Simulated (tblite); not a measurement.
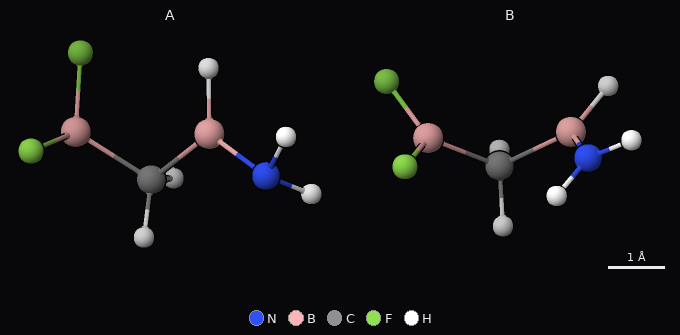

Two geometries of CH5B2F2N, drawn at one scale. One is the start of a relaxation, the other its converged end. A ball-and-stick model, seen at a tilt.

All numbers below come from GFN2-xTB geometry optimisation, gas phase (tblite 0.8.0). 

**Which one is relaxed?**

Structure B is the relaxed one. The energy falls by 2.042 eV in 103 geometry steps. The atom that moves furthest after the best rigid fit is an H atom (2.03 Å). By element the largest moves are H 2.03 Å, F 0.84 Å, B 0.51 Å, N 0.46 Å, C 0.37 Å. Near-neighbour distances that change, for instance: B–N 1.532 → 1.377 Å, B–F 1.474 → 1.328 Å, B–F 1.447 → 1.322 Å, H–N 1.057 → 1.006 Å. Among the angles between lasting bonds that change: B–N–H 105.9° → 124.4°, B–N–H 111.1° → 122.8°, C–B–F 112.9° → 122.6°. Groups turn about B–C by about 70°.

The GFN2-xTB geometry optimisation behind this (11 atoms in its input) took 0.65 s of wall time on one thread of Arm Neoverse N1, with a peak memory of 0.18 GiB. The host was shared with other jobs, which can slow a run.
